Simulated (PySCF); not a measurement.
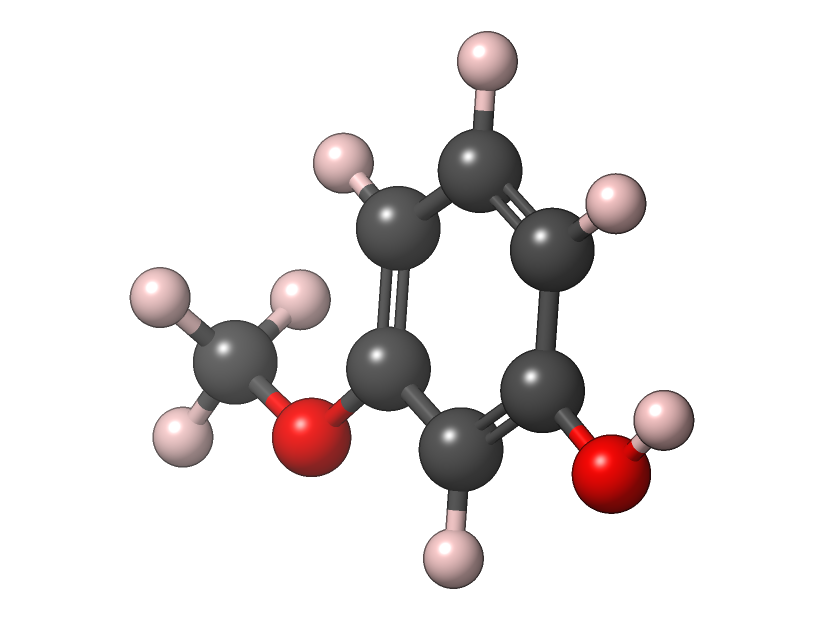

Ball-and-stick drawing of a structure. Multiple sticks mark multiple bonds (one Kekulé form). Colours: carbon dark grey, oxygen red, hydrogen pink.

Geometry: an end point of a reaction path computed with GFN2-xTB.

Identify the structure.

The molecule is C₇H₈O₂. Its SMILES string is `COc1cccc(O)c1`. Independent rings (smallest set): 1 of 6 members, 1 of them aromatic. Among its groups: phenol, ether. Coordination: 1 C tetrahedral; 2 O bent; 6 C trigonal planar.

Timing: the PBE0/pcSseg-1 NMR shielding run behind this (17 atoms in its input) took 27 s of wall time on one thread of Intel Xeon at 2.6 GHz, with a peak memory of 0.87 GiB. The host was shared, so the time is rough.
